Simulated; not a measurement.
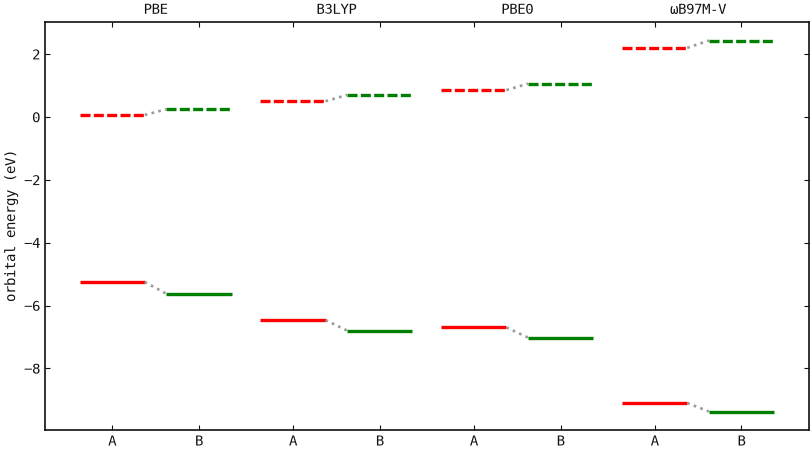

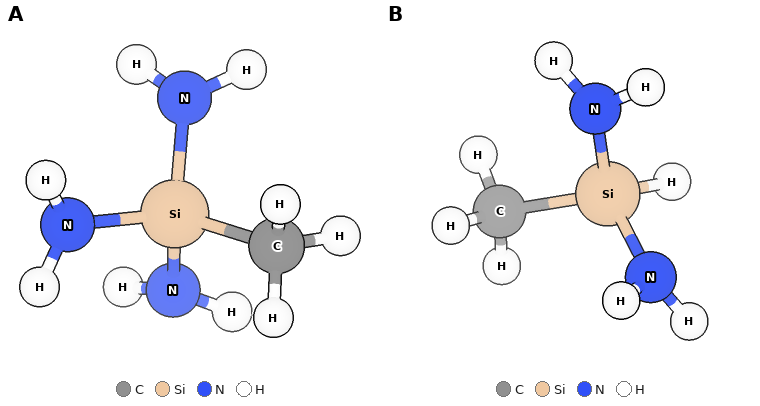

One change: A, CH₉N₃Si (SMILES C[Si](N)(N)N), becomes B, CH₈N₂Si (SMILES C[SiH](N)N). NH₂ on Si is replaced by H. HOMO (solid) and LUMO (dashed) computed in def2-TZVPP at PBE0-D4/def2-TZVP geometries, both minima by their frequencies, gas phase. Empty levels above zero depend strongly on the basis.

Question: What does the change do to HOMO and LUMO?

Answer: PBE: the HOMO falls by 0.37 eV, the LUMO rises by 0.18 eV, and the separation goes from 5.32 to 5.87 eV. B3LYP: the HOMO falls by 0.34 eV, the LUMO rises by 0.20 eV, and the separation goes from 6.96 to 7.50 eV. PBE0: the HOMO falls by 0.32 eV, the LUMO rises by 0.20 eV, and the separation goes from 7.56 to 8.08 eV. ωB97M-V: the HOMO falls by 0.27 eV, the LUMO rises by 0.24 eV, and the separation goes from 11.30 to 11.81 eV.

Question: Do the functionals agree on the effect?

Answer: They agree on the direction for both levels; the HOMO shift lies between −0.37 and −0.27 eV and the LUMO shift between 0.18 and 0.24 eV, while the separations themselves differ by up to 6.0 eV between functionals.
